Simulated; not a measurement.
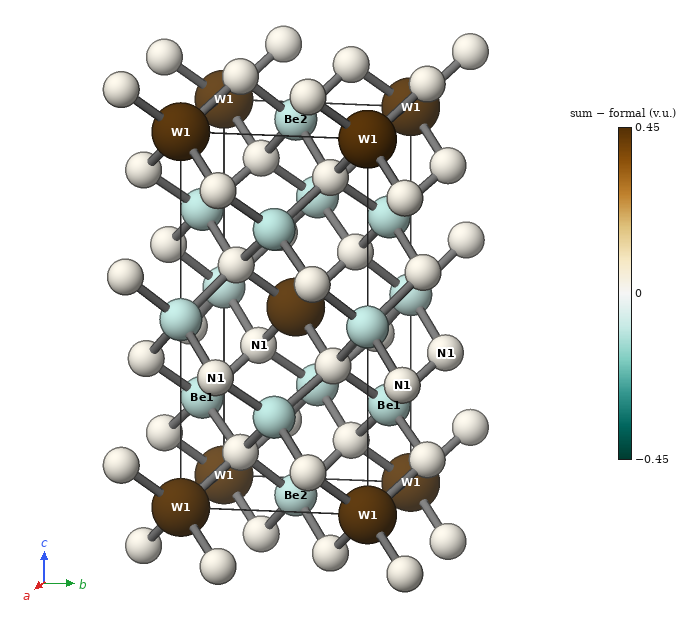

Atoms of Be₃WN₄ (I-42m, No. 121) coloured by their computed bond-valence sum less the size of their formal valence (view slightly off an axis).

Bond valence s = exp((R0 − d)/b), R0 fitted to published crystal structures with b = 0.37 Å, summed over all anions within 5 Å; R0 in Å: Be2+–N 1.495; W6+–N 2.029.

The cell is taken from the end point of a relaxation with the program, DFT PBE, scalar-relativistic, plane waves, PAW; the starting structure was generated, so it need not be a known form of this composition.

```yaml
crystal:
  lattice:
    - [4.17448, 0.00000, 0.00000]
    - [0.00000, 4.17448, 0.00000]
    - [0.00000, 0.00000, 8.30666]
  atoms:
    - { symbol: Be, position: [0.50000, 0.00000, 0.25000] }
    - { symbol: Be, position: [0.00000, 0.50000, 0.25000] }
    - { symbol: Be, position: [0.50000, 0.50000, 0.00000] }
    - { symbol: W, position: [0.00000, 0.00000, 0.00000] }
    - { symbol: N, position: [0.24091, 0.24091, 0.37061] }
    - { symbol: N, position: [0.25909, 0.74091, 0.12939] }
    - { symbol: N, position: [0.74091, 0.25909, 0.12939] }
    - { symbol: N, position: [0.75909, 0.75909, 0.37061] }
    - { symbol: Be, position: [0.00000, 0.50000, 0.75000] }
    - { symbol: Be, position: [0.50000, 0.00000, 0.75000] }
    - { symbol: Be, position: [0.00000, 0.00000, 0.50000] }
    - { symbol: W, position: [0.50000, 0.50000, 0.50000] }
    - { symbol: N, position: [0.74091, 0.74091, 0.87061] }
    - { symbol: N, position: [0.75909, 0.24091, 0.62939] }
    - { symbol: N, position: [0.24091, 0.75909, 0.62939] }
    - { symbol: N, position: [0.25909, 0.25909, 0.87061] }
```

Site labels: Be1 at 0.500, 0.000, 0.250; Be2 at 0.500, 0.500, 0.000; W1 at 0.000, 0.000, 0.000; N1 at 0.241, 0.241, 0.371.

Which site departs most from its formal valence?

W1, whose sum is 6.44 against 6: by this sum it is overbonded.

Give the sums of all sites.

```
site              x, y, z  formal valence  bond-valence sum  difference
 Be1  0.500, 0.000, 0.250              +2              1.89       -0.11
 Be2  0.500, 0.500, 0.000              +2              1.90       -0.10
  W1  0.000, 0.000, 0.000              +6              6.44        0.44
  N1  0.241, 0.241, 0.371              −3              3.03        0.03
```

Is the structure strained by this measure?

The global instability index (root mean square of the differences over all atoms) is 0.17 v.u.: moderate strain, common in real structures. Cells relaxed with PBE tend to have slightly long bonds, which would lower such sums; a cell held at other lengths needn't follow.

Run time: the PBE cell relaxation behind this (8 atoms in its input) took 59 s on one thread of Arm Neoverse V1, with a peak memory of 0.39 GiB. The command was `dft run input.yaml --threads 1 --pin off --max-ram 2048MiB --backend cpu --events-out ev --progress --plain --runs-dir out`. The host was shared, so the time is rough. The program was a development build.
